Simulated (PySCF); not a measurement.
Input

```
{"job": {"kind": "uv", "xc": "B3LYP", "basis": "def2-SVPD", "ip": true}, "charge": 0, "multiplicity": 1}
N     -1.365400    -1.163285    -0.675182
B     -0.539868    -0.154121    -0.111649
N     -1.030057     1.019466     0.485565
N      0.921022    -0.366074    -0.165767
C      1.883969     0.458344     0.323541
O      1.701571     1.512365     0.894154
H     -1.013311    -2.006155    -1.102679
H     -2.372398    -1.099137    -0.685656
H     -2.008675     1.246269     0.570392
H     -0.371978     1.686911     0.871387
H      1.279871    -1.204035    -0.606641
H      2.917642     0.068092     0.150464
```

Launched as:

```sh
OMP_NUM_THREADS=1 python probes_run.py task.json out
```

Geometry: PBE0-D3(BJ)/def2-SVP.

These are results of B3LYP/def2-SVPD, SCF density, gas phase in PySCF, not measurements.

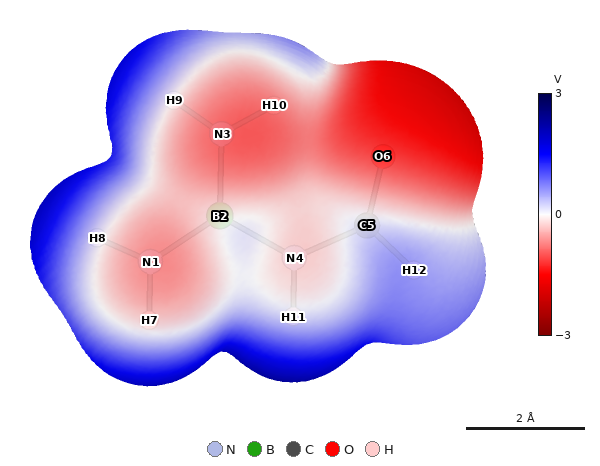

CH6BN3O. The molecular electrostatic potential painted on the density surface at 0.002 e/bohr³, seen across its widest extent; red is negative and blue positive.

Which sites attract a positive test charge, and which a negative one?

Answer. A positive charge is drawn to the negative regions and a negative charge to the positive ones. The most negative region (about −1.9 V, or −44 kcal/mol for a unit charge) lies over O6, the most positive (about +2.2 V, or +51 kcal/mol for a unit charge) over H11. O6 is a likely acceptor of a hydrogen bond.

How polar is the molecule by this calculation?

Answer. Its dipole moment is 3.91 D.

Cost: the TDDFT B3LYP/def2-SVPD run behind this (12 atoms in its input) took 90 s of wall time on one thread (processor not recorded).
